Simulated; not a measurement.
Run report: ZnO, geometry relaxation (part 1 of 2)

- system: ZnO (P6₃mc, 4 atoms in the cell)
- method: DFT, r2SCAN+rVV10, plane waves, PAW, no spin polarisation

The structure was built on a prototype by a generator. The geometry comes from this level: PBEsol. Figures and captions count atoms from 1; the log counts them from 0 in places.

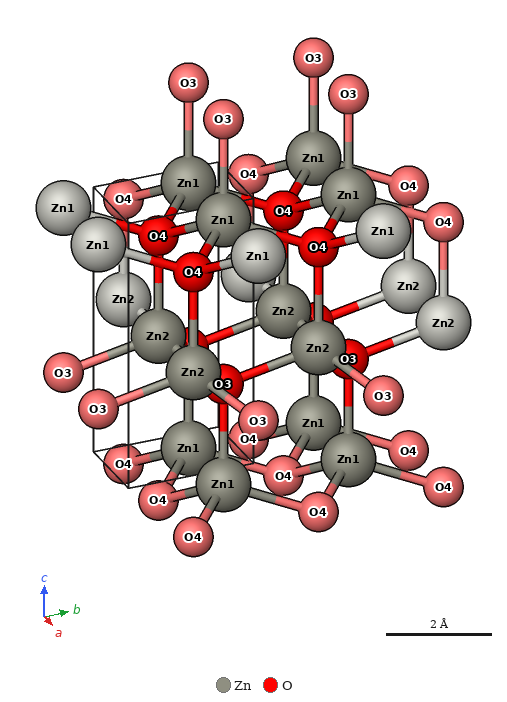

Figure 1. The starting structure (ball-and-stick view of the cell of the calculation, repeated 2 × 2 × 1, seen slightly off an axis; neighbours outside the cell are drawn fainter; atoms are numbered from 1 in the order of the input). An atom can appear more than once, as a periodic image. Near neighbours in the periodic cell (some may lie outside the picture): Zn has 4 O at 1.97 to 1.98 Å; O has 4 Zn at 1.97 to 1.98 Å.

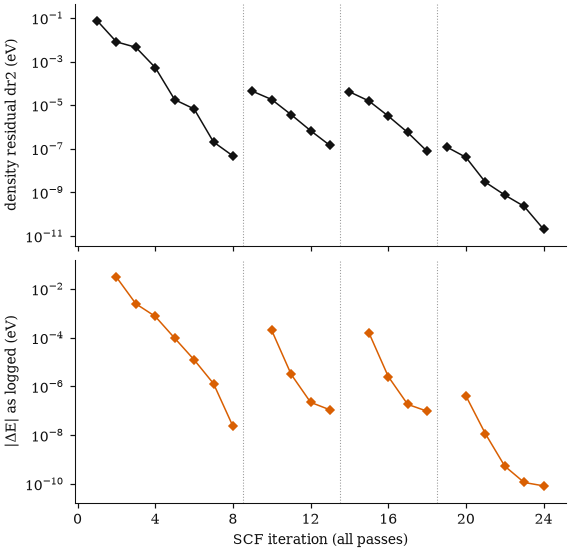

Figure 2. Convergence of the self-consistent field: density residual dr2 and size of the energy change against the SCF iteration. The dotted lines part the SCF passes of the relaxation: geometry steps, rejected trials and re-solves on a re-selected basis. The passes take 8, 5, 5 and 6 iterations.

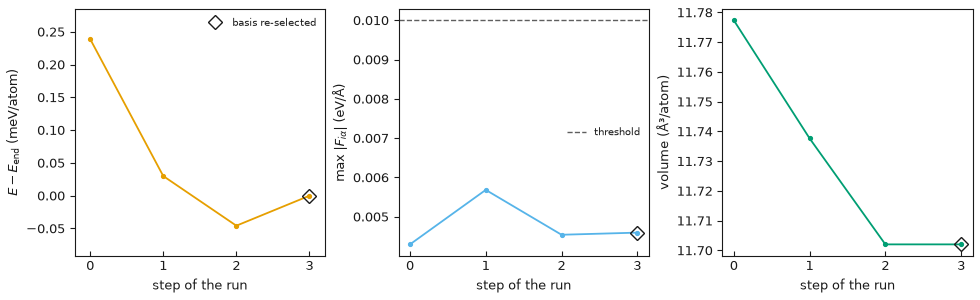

Figure 3. Progress of the relaxation, step by step (the first geometry is step 0 here and step 1 in the log). The atoms keep their places relative to the cell (all moves are under 0.005 Å). The volume changes by −0.6 %, with a = b 3.230 → 3.225 Å (−0.2 %), c 5.215 → 5.197 Å (−0.3 %). Among the contacts that change: Zn1–O3 1.976 → 1.972 Å, Zn1–O4 1.969 → 1.965 Å. The space group stays P6_3mc (No. 186). After 2 geometry steps the energy has fallen by 0.3 meV per atom. The largest force component goes from 0.0043 to 0.0046 eV/Å. Pressure: −0.96 GPa at the start and 0.01 GPa at the end. A last SCF at the same geometry on a re-selected plane-wave basis shifts the energy by +0.0 meV per atom. (Atoms are counted from 1 in the order of the input.)

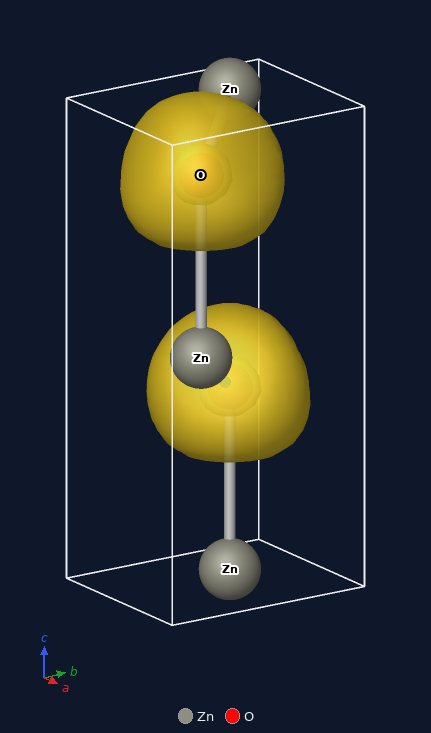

Figure 4. Isosurface of the electron localisation function at 0.65 (yellow), seen at an oblique angle. Core shells and regions of very low density are left out. Sticks mark near contacts. The outline is the cell set on symmetry axes. Values along the shortest contacts: Zn–O (1.96 Å): the ELF is about 0.25 at the midpoint. In a PAW calculation such maps are meaningful between the atoms, not at the nuclei.

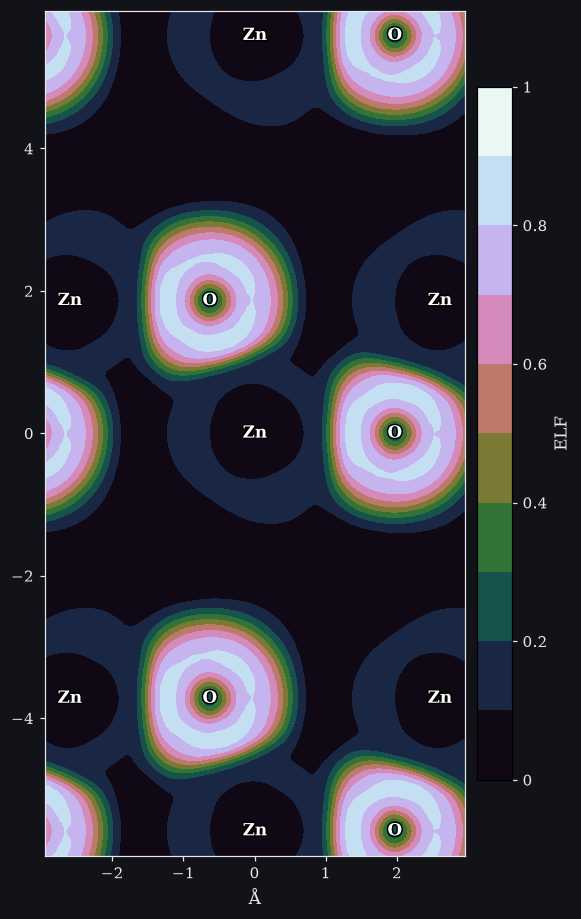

Figure 5. ELF on the (110) plane of the conventional cell. Zn–O (1.96 Å): the ELF is about 0.25 at the midpoint.

The input and output of the run follow.

The input
```yaml
crystal:
  lattice:
    - [3.2298135423, 0.0, 0.0]
    - [-1.6149067712, 2.7971005771, 0.0]
    - [0.0, 0.0, 5.2146157487]
  atoms:
    - { symbol: Zn, position: [0.3333333333, 0.6666666667, -0.0019444633] }
    - { symbol: Zn, position: [0.6666666667, 0.3333333333, 0.4980555367] }
    - { symbol: O, position: [0.3333333333, 0.6666666667, 0.3769444633] }
    - { symbol: O, position: [0.6666666667, 0.3333333333, 0.8769444633] }
kpoints:
  mp_grid: { grid: [12, 12, 4] }
hamiltonian:
  xc: r2scan
  dispersion: rvv10
scf:
  occupations: { method: fermi_dirac, width: 0.03 }
relax:
  f_tol: 0.01
  cell: {}
  max_steps: 120
output:
  write_density: true
  write_potential: true
  elf: true
  volumetric_format: npy
```

Run as:
```bash
dft run input.yaml --threads 2 --pin off --max-ram 2211MiB --backend cpu --events-out ev --progress --plain --runs-dir out
```

Output
```
Engine: dft, aarch64-unknown-linux-gnu
Pseudopotentials: kind: paw
Pseudopotential: Zn, paw, valence charge 12, recommended cutoff 500 eV (meta_gga), Zn.paw
Pseudopotential: O, paw, valence charge 6, recommended cutoff 500 eV (meta_gga), O.paw
Functional definition: r2SCAN+rVV10
  parameter k0 = 0.174
  parameter k1 = 0.065
  parameter a1 = 4.9479
  exchange = r2scan_x(k0 = k0, k1 = k1, a1 = a1)
  correlation = r2scan_c + rvv10(11.95, 0.0093)
Crystal: 4 atoms, lattice volume = 47.109 Å³
Basis set: ecut = 500 eV, 1165 PW (Γ), exchange–correlation on 108×108×180 points (64 copies of the dense FFT grid, shifted against one another)
Bands: 22, of which v1, the nominal top of the filled ones, is band 18 counted from 1 (17 counted from 0)
Symmetry: 12 space group operations
Space group: P63mc (ITA 186), of the structure as read, at distance tolerance 3.6e-5 Å
k-points: 57 of 576 (time reversal used)
Non-local potential: Zn, projectors of the file, l = 0: 2, l = 1: 2, l = 2: 3, l = 3: 1
Non-local potential: O, projectors of the file, l = 0: 2, l = 1: 2, l = 2: 1
PAW form: soft (Blöchl's): semilocal exchange-correlation on the pseudo side does not see the compensation charge
rVV10 density: all electrons in the spheres
PAW frozen core: Zn, regenerated for the run's functional (the file was generated under x = pbe(κ = 0.804, μ = 0.2195149727645171), c = pbe(β = 0.06672455060314922))
PAW frozen core: O, regenerated for the run's functional (the file was generated under x = pbe(κ = 0.804, μ = 0.2195149727645171), c = pbe(β = 0.06672455060314922))
PAW one-centre angular grid: Zn, 590 points (default); XC on 261 of its mesh's 2673 points in the sphere
PAW one-centre angular grid: O, 302 points (default); XC on 160 Gauss nodes
Initial density: superposition of atomic densities (neutral atoms: chi_scale 0, normalization atom), corrected by the library's trained network
Initial wavefunctions: pseudopotential atomic-orbital guess
Functional: x = r2scan, c = r2scan + rvv10(b = 11.95, C = 0.0093); τ floored in thin density (d = 2e-4 eV/Å³)
SCF iter   1: F=—  HF=-7787.037173 eV  |F-HF|=—  |Δ(HF+E_count)|=         —  Δρ=1.88e-2  dr2=7.54e-2  dr2_τ=9.34e-2  ethr=1.77e-3  ⟨swp⟩=5.8  Hψ=5588  notcnv=0
preconditioner: auto → Resta (q_TF=auto, 2.609 Å⁻¹)  ε∞=6.6  [insulator: Δε(μ)=1.294 eV  Ē_g=13.670 eV  σ=0.030 eV  W_gap=1.00  n_scr=22 (ndim 8)  ℏωp=32.5 eV  f_vac=0.035  D(μ)=0.00/eV (n_scr^D=0)  ε∞_Penn≈6.6]
SCF iter   2: F=—  HF=-7787.067606 eV  |F-HF|=—  |Δ(HF+E_count)|=   3.04e-2  Δρ=4.59e-3  dr2=7.95e-3  dr2_τ=5.70e-4  ethr=2.09e-4  ⟨swp⟩=2.4  Hψ=2883  notcnv=0
SCF iter   3: F=—  HF=-7787.065144 eV  |F-HF|=—  |Δ(HF+E_count)|=   2.46e-3  Δρ=4.47e-3  dr2=4.48e-3  dr2_τ=1.74e-4  ethr=2.21e-5  ⟨swp⟩=2.0  Hψ=2394  notcnv=0
SCF iter   4: F=—  HF=-7787.064398 eV  |F-HF|=—  |Δ(HF+E_count)|=   7.46e-4  Δρ=1.30e-3  dr2=5.26e-4  dr2_τ=1.52e-5  ethr=1.25e-5  ⟨swp⟩=1.1  Hψ=1266  notcnv=0
SCF iter   5: F=—  HF=-7787.064302 eV  |F-HF|=—  |Δ(HF+E_count)|=   9.54e-5  Δρ=2.65e-4  dr2=1.78e-5  dr2_τ=2.89e-6  ethr=1.46e-6  ⟨swp⟩=2.4  Hψ=2307  notcnv=0
SCF iter   6: F=—  HF=-7787.064315 eV  |F-HF|=—  |Δ(HF+E_count)|=   1.24e-5  Δρ=1.11e-4  dr2=6.69e-6  dr2_τ=2.37e-7  ethr=4.94e-8  ⟨swp⟩=2.1  Hψ=2152  notcnv=0
SCF iter   7: F=—  HF=-7787.064313 eV  |F-HF|=—  |Δ(HF+E_count)|=   1.30e-6  Δρ=2.38e-5  dr2=2.04e-7  dr2_τ=3.19e-8  ethr=1.86e-8  ⟨swp⟩=2.2  Hψ=2159  notcnv=0
SCF iter   8: F=-7787.064313 eV  HF=-7787.064313 eV  |F-HF|=3.26e-8  |Δ(HF+E_count)|=   2.31e-8  Δρ=1.05e-5  dr2=4.67e-8  dr2_τ=1.84e-9  ethr=2.78e-10  ⟨swp⟩=7.0  Hψ=7407  notcnv=0
SCF 1 converged in 8 iterations: F = -7787.064313 eV  dr2 = 4.67e-8
  greatest PAW one-centre occupation: 0.987 electrons in one spin orbital (limit 2), on the Zn atom at site 1 (counted from 0), in its partial waves of l = 2
relax step   1: F+E_penalty+E_count = -7787.06431343 eV  Δ(F+E_penalty+E_count) = +0.000e0 eV  max|allowed force component| = 4.296e-3 eV/Å  Δτ_max = 0.0000 Å  P = -0.963 GPa  Ω = 47.109 Å³  (8 SCF iters, dr2 threshold 1.00e-7 eV, accepted)
Crystal: 4 atoms, lattice volume = 46.951 Å³
rVV10 density: all electrons in the spheres
Initial density: handed on by an earlier stage of this run
Initial wavefunctions: those handed on with the density
iter 1 solved again at ethr=1.36e-7 eV; its pass at ethr=3.10e-3 eV (dr2=4.89e-5 eV) is discarded
SCF iter   1: F=—  HF=-7787.064955 eV  |F-HF|=—  |Δ(HF+E_count)|=         —  Δρ=3.29e-4  dr2=4.36e-5  dr2_τ=1.92e-4  ethr=1.36e-7  ⟨swp⟩=2.1  Hψ=6350  notcnv=0
preconditioner: auto → Resta (q_TF=auto, 2.610 Å⁻¹)  ε∞=6.8  [insulator: Δε(μ)=1.189 eV  Ē_g=13.504 eV  σ=0.030 eV  W_gap=1.00  n_scr=22 (ndim 8)  ℏωp=32.5 eV  f_vac=0.034  D(μ)=0.00/eV (n_scr^D=0)  ε∞_Penn≈6.8]
SCF iter   2: F=—  HF=-7787.065152 eV  |F-HF|=—  |Δ(HF+E_count)|=   1.97e-4  Δρ=2.03e-4  dr2=1.80e-5  dr2_τ=6.43e-7  ethr=1.21e-7  ⟨swp⟩=2.0  Hψ=2280  notcnv=0
SCF iter   3: F=—  HF=-7787.065149 eV  |F-HF|=—  |Δ(HF+E_count)|=   3.11e-6  Δρ=9.08e-5  dr2=3.64e-6  dr2_τ=4.46e-7  ethr=5.01e-8  ⟨swp⟩=2.6  Hψ=2222  notcnv=0
SCF iter   4: F=—  HF=-7787.065149 eV  |F-HF|=—  |Δ(HF+E_count)|=   2.22e-7  Δρ=4.42e-5  dr2=6.74e-7  dr2_τ=3.30e-8  ethr=1.01e-8  ⟨swp⟩=2.8  Hψ=2268  notcnv=0
SCF iter   5: F=-7787.065149 eV  HF=-7787.065149 eV  |F-HF|=1.07e-7  |Δ(HF+E_count)|=   1.09e-7  Δρ=1.80e-5  dr2=1.41e-7  dr2_τ=1.00e-8  ethr=1.11e-9  ⟨swp⟩=8.1  Hψ=8458  notcnv=0
SCF 2 converged in 5 iterations: F = -7787.065149 eV  dr2 = 1.41e-7
  greatest PAW one-centre occupation: 0.987 electrons in one spin orbital (limit 2), on the Zn atom at site 0 (counted from 0), in its partial waves of l = 2
relax step   2: F+E_penalty+E_count = -7787.06514859 eV  Δ(F+E_penalty+E_count) = -8.352e-4 eV  max|allowed force component| = 5.683e-3 eV/Å  Δτ_max = 0.0006 Å  P = -0.455 GPa  Ω = 46.951 Å³  energy of the carried Pulay correction = +1.011e-4 eV  (5 SCF iters, dr2 threshold 4.00e-7 eV, accepted)
Crystal: 4 atoms, lattice volume = 46.808 Å³
rVV10 density: all electrons in the spheres
iter 1 solved again at ethr=1.24e-7 eV; its pass at ethr=3.10e-3 eV (dr2=4.45e-5 eV) is discarded
```

Time and hardware: the r2SCAN+rVV10 relaxation behind this (4 atoms in its input) took 29 s (wall time) on 2 threads of Arm Neoverse V2, with a peak memory of 0.53 GiB. The host was shared, and the program was a development build.
